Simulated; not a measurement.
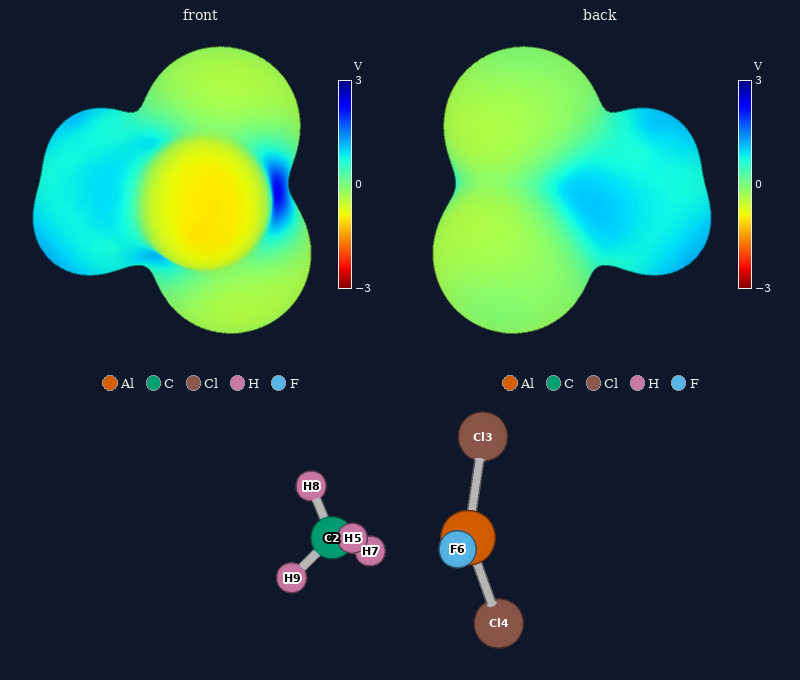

Figure 1: AlCl$_{2}$F···CH$_{4}$. The molecular electrostatic potential painted on the density surface at 0.001 e/bohr³, seen from the front and from behind; red is negative and blue positive. The bare structure is drawn below in the same view.

The product side of a reaction path; geometry: PBE0-D4/def2-TZVP.

Theory: RKS PBE0-D4/def2-TZVPP.

Input

```
crystal:
  periodic: [false, false, false]
  atoms:
    - {symbol: Al, position_ang: [0.308476, -1.337019, 0.330069]}
    - {symbol: C, position_ang: [-0.207379, 1.177113, -0.330120]}
    - {symbol: Cl, position_ang: [-1.378906, -2.080718, -0.627894]}
    - {symbol: Cl, position_ang: [0.348517, -1.153778, 2.401412]}
    - {symbol: H, position_ang: [0.647389, 0.627351, -0.745685]}
    - {symbol: F, position_ang: [1.744219, -1.383860, -0.465049]}
    - {symbol: H, position_ang: [-0.672636, 0.726690, 0.555888]}
    - {symbol: H, position_ang: [-0.964936, 1.277159, -1.103421]}
    - {symbol: H, position_ang: [0.175256, 2.146962, -0.015200]}
basis:
  gaussian: {orbitals: def2-TZVPP}
hamiltonian: {xc: pbe0, dispersion: d4}
output: {orbitals: {seedname: orbitals}}
```

Launched as:

```sh
dft run in.yaml --threads 4 --pin off --events-out ev --progress --plain --max-ram 9574MiB
```

**Describe the electrostatic potential map.**

The most negative region (about −1.0 V) lies over F6, the most positive (about +2.0 V) over Al1.

Time and hardware: the PBE0-D4/def2-TZVPP run behind this (9 atoms in its input) took 3.3 s of wall time on 4 threads of Arm Neoverse V1. The host was shared, so the time is rough. The program was a development build.
